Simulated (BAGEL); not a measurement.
# C3H3NO (SMILES O=C1CC=N1) at B3LYP/6-31G(d) (density fitting with qzvpp-jkfit, spherical functions)

What is the energy change on altering one bond length of C3H3NO at B3LYP/6-31G* (density fitting with qzvpp-jkfit, spherical functions)? 

Program for the calculation: BAGEL 1.2.2.

2 further runs of the same task are left out: 1 that didn't finish, 1 set aside as unsound or not needed.

### 1 The structure to begin with

C3H3NO has 8 atoms, charge 0, and is taken as a singlet. As SMILES, `O=C1CC=N1`. The coordinates come from a GFN2-xTB relaxation.

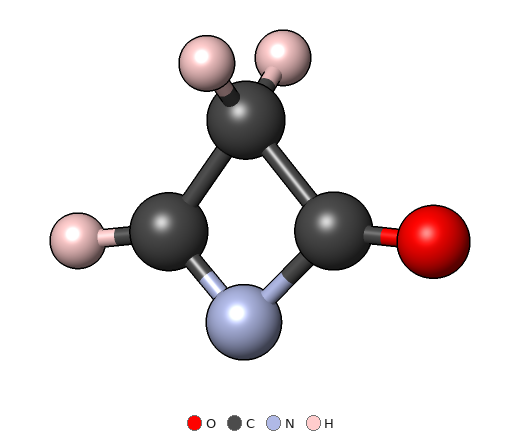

The structure, seen from a chosen angle (oxygen red, carbon dark grey, nitrogen light blue, hydrogen pink).

### 2 The energy at B3LYP/6-31G(d) (density fitting with qzvpp-jkfit, spherical functions)

Input file input.json:

```json
{ "bagel": [

{
  "title": "molecule",
  "basis": "6-31gs.json",
  "df_basis": "qzvpp-jkfit",
  "angstrom": true,
  "geometry": [
    { "atom": "O", "xyz": [   -1.310690,    1.755900,   -0.452100 ] },
    { "atom": "C", "xyz": [   -0.749400,    0.726560,   -0.295620 ] },
    { "atom": "C", "xyz": [    0.574920,    0.258930,    0.350810 ] },
    { "atom": "C", "xyz": [    0.031030,   -1.048240,   -0.142430 ] },
    { "atom": "N", "xyz": [   -1.068160,   -0.633920,   -0.668540 ] },
    { "atom": "H", "xyz": [    1.489090,    0.620860,   -0.117300 ] },
    { "atom": "H", "xyz": [    0.642230,    0.382030,    1.430850 ] },
    { "atom": "H", "xyz": [    0.390980,   -2.062120,   -0.105670 ] }
  ]
},
{
  "title": "ks",
  "xc_func": "b3lyp"
},
{
  "title": "print",
  "file": "orbitals.molden",
  "orbitals": true
}

]}
```

The basis set 6-31G* is read from a file made from the Basis Set Exchange's data (not shown).

Command:

```console
$ BAGEL_NUM_THREADS=1 BAGEL input.json > input.out
```

The program printed:

```text
* using 1 threads per process

  ===============================================================
  ===============================================================

  *** Geometry ***

  { "atom" : "O", "xyz" : [     -2.476845,      3.318170,     -0.854345 ] },
  { "atom" : "C", "xyz" : [     -1.416161,      1.372999,     -0.558641 ] },
  { "atom" : "C", "xyz" : [      1.086441,      0.489307,      0.662935 ] },
  { "atom" : "C", "xyz" : [      0.058638,     -1.980887,     -0.269154 ] },
  { "atom" : "N", "xyz" : [     -2.018530,     -1.197935,     -1.263358 ] },
  { "atom" : "H", "xyz" : [      2.813972,      1.173255,     -0.221665 ] },
  { "atom" : "H", "xyz" : [      1.213639,      0.721932,      2.703915 ] },
  { "atom" : "H", "xyz" : [      0.738845,     -3.896842,     -0.199687 ] },

  Number of auxiliary basis functions:      433

  Since a DF basis is specified, we compute 2- and 3-index integrals:
    o Being stored without compression. Storage requirement is 0.020 GB

  Number of basis functions:       76
  Number of electrons      :       36

    * METHOD: MOLECULE                             0.20

  *** Kohn-Sham DFT ***

    * Removing 16194 points whose weight is below 1.00e-10
    * Grid points: 103054

  === Nuclear Repulsion ===
   155.4231839265

       - DIIS with orbital gradients will be used.

  === KS iteration (b3lyp / 6-31gs.json) ===
      0       -210.45195628          0.15685479           0.32
      1       -185.75048977          0.21035603           0.27
      2       -198.60221364          0.19094582           0.28
      3       -244.09846615          0.07932923           0.27
      4       -245.70124565          0.02924182           0.27
      5       -245.86555643          0.02088280           0.29
      6       -245.99674005          0.00953144           0.33
      7       -246.02894038          0.00230744           0.30
      8       -246.02978955          0.00168084           0.30
      9       -246.03084098          0.00039951           0.31
     10       -246.03089110          0.00016823           0.31
     11       -246.03090051          0.00002179           0.29
     12       -246.03090043          0.00002696           0.29
     13       -246.03090065          0.00001023           0.32
     14       -246.03090069          0.00000189           0.29
     15       -246.03090069          0.00000152           0.28
     16       -246.03090069          0.00000015           0.27
     17       -246.03090069          0.00000013           0.28
     18       -246.03090069          0.00000002           0.29
     19       -246.03090069          0.00000001           0.28
     20       -246.03090069          0.00000001           0.31
    * SCF iteration converged.

    * Permanent dipole moment:
           (   -1.304283,     0.717007,    -0.599589) a.u.

    * METHOD: KS                                   6.69

    * METHOD: PRINT                                0.02

  ===============================================================
```

It took 7.2 s on 1 thread of Arm Neoverse V1, shared host; peak memory 0.37 GiB.

### 3 The distorted shape

Input file calc.json:

```json
{ "bagel" : [

{
  "title" : "molecule",
  "basis" : "6-31gs.json",
  "df_basis" : "qzvpp-jkfit",
  "angstrom" : true,
  "geometry" : [
    { "atom" : "O", "xyz" : [      -1.391465,       1.608175,      -1.748195 ] },
    { "atom" : "C", "xyz" : [      -0.830175,       0.578835,      -1.591715 ] },
    { "atom" : "C", "xyz" : [       0.494145,       0.111205,      -0.945285 ] },
    { "atom" : "C", "xyz" : [      -0.049745,      -1.195965,      -1.438525 ] },
    { "atom" : "N", "xyz" : [      -1.148935,      -0.781645,      -1.964635 ] },
    { "atom" : "H", "xyz" : [       1.408315,       0.473135,      -1.413395 ] },
    { "atom" : "H", "xyz" : [       0.642230,       0.382030,       1.430850 ] },
    { "atom" : "H", "xyz" : [       0.310205,      -2.209845,      -1.401765 ] }
  ]
},

{
  "title" : "ks",
  "xc_func" : "b3lyp"
},

{
  "title" : "print",
  "file" : "orbitals.molden",
  "orbitals" : true
}

]}
```

The basis set 6-31G* is read from a file made from the Basis Set Exchange's data (not shown).

Command:

```console
$ BAGEL_NUM_THREADS=1 BAGEL calc.json > calc.out
```

The program printed:

```text
* using 1 threads per process

  ===============================================================
  ===============================================================

  *** Geometry ***

  { "atom" : "O", "xyz" : [     -2.629488,      3.039010,     -3.303610 ] },
  { "atom" : "C", "xyz" : [     -1.568803,      1.093840,     -3.007905 ] },
  { "atom" : "C", "xyz" : [      0.933799,      0.210147,     -1.786330 ] },
  { "atom" : "C", "xyz" : [     -0.094004,     -2.260046,     -2.718418 ] },
  { "atom" : "N", "xyz" : [     -2.171172,     -1.477095,     -3.712622 ] },
  { "atom" : "H", "xyz" : [      2.661330,      0.894096,     -2.670929 ] },
  { "atom" : "H", "xyz" : [      1.213639,      0.721932,      2.703915 ] },
  { "atom" : "H", "xyz" : [      0.586202,     -4.176002,     -2.648952 ] },

  Number of auxiliary basis functions:      433

  Since a DF basis is specified, we compute 2- and 3-index integrals:
    o Being stored without compression. Storage requirement is 0.020 GB

  Number of basis functions:       76
  Number of electrons      :       36

    * METHOD: MOLECULE                             0.19

  *** Kohn-Sham DFT ***

    * Removing 15093 points whose weight is below 1.00e-10
    * Grid points: 104155

  === Nuclear Repulsion ===
   152.0288544294

       - DIIS with orbital gradients will be used.

  === KS iteration (b3lyp / 6-31gs.json) ===
      0       -210.87469674          0.15605730           0.31
      1       -186.91419938          0.20671798           0.30
      2       -199.74114595          0.18800937           0.30
      3       -243.26652886          0.08327129           0.29
      4       -243.18313301          0.07504937           0.29
      5       -243.98878625          0.06093812           0.29
      6       -245.56047621          0.01865807           0.29
      7       -245.64348681          0.01682687           0.28
      8       -245.80924022          0.00999180           0.28
      9       -245.85486899          0.00368171           0.29
     10       -245.86111990          0.00162091           0.28
     11       -245.86239695          0.00049819           0.29
     12       -245.86245638          0.00031320           0.29
     13       -245.86249412          0.00009404           0.28
     14       -245.86249852          0.00002468           0.29
     15       -245.86249872          0.00001539           0.29
     16       -245.86249873          0.00001548           0.30
     17       -245.86249885          0.00000443           0.30
     18       -245.86249886          0.00000204           0.30
     19       -245.86249886          0.00000084           0.30
     20       -245.86249886          0.00000036           0.30
     21       -245.86249886          0.00000012           0.29
     22       -245.86249886          0.00000005           0.30
     23       -245.86249886          0.00000004           0.29
     24       -245.86249886          0.00000004           0.27
     25       -245.86249886          0.00000000           0.29
    * SCF iteration converged.

    * Permanent dipole moment:
           (   -1.072260,     0.863792,    -0.017894) a.u.

    * METHOD: KS                                   8.09

    * METHOD: PRINT                                0.02

  ===============================================================
```

Run time: 8.7 s. Hardware: 1 thread of Arm Neoverse V1, shared host; peak memory 0.37 GiB.

### 4 Summary of results

At B3LYP/6-31G* (density fitting with qzvpp-jkfit, spherical functions):

| quantity | value |
| --- | --- |
| first shape: total energy | -246.03090 Eh |
| first shape: dipole moment | 4.08 D |
| first shape: HOMO energy | -7.05 eV |
| first shape: LUMO energy | -1.80 eV |
| first shape: HOMO–LUMO gap | 5.25 eV |
| distorted shape: total energy | -245.86250 Eh |
| distorted shape: dipole moment | 3.50 D |
| distorted shape: HOMO energy | -7.14 eV |
| distorted shape: LUMO energy | -3.96 eV |
| distorted shape: HOMO–LUMO gap | 3.18 eV |
| energy change with the C3–H7 bond stretched from 1.089 to 2.396 Å | 4.582 eV |

**Reading.** One bond (distorted shape) is far stretched, which a spin-restricted single reference describes badly; a broken-symmetry solution may lie lower. With the C3–H7 bond stretched from 1.089 to 2.396 Å the energy rises by 4.58 eV (106 kcal/mol). The first shape isn't relaxed at this level, so the change isn't measured from a minimum. A restricted reference can't describe the breaking bond well at this length.
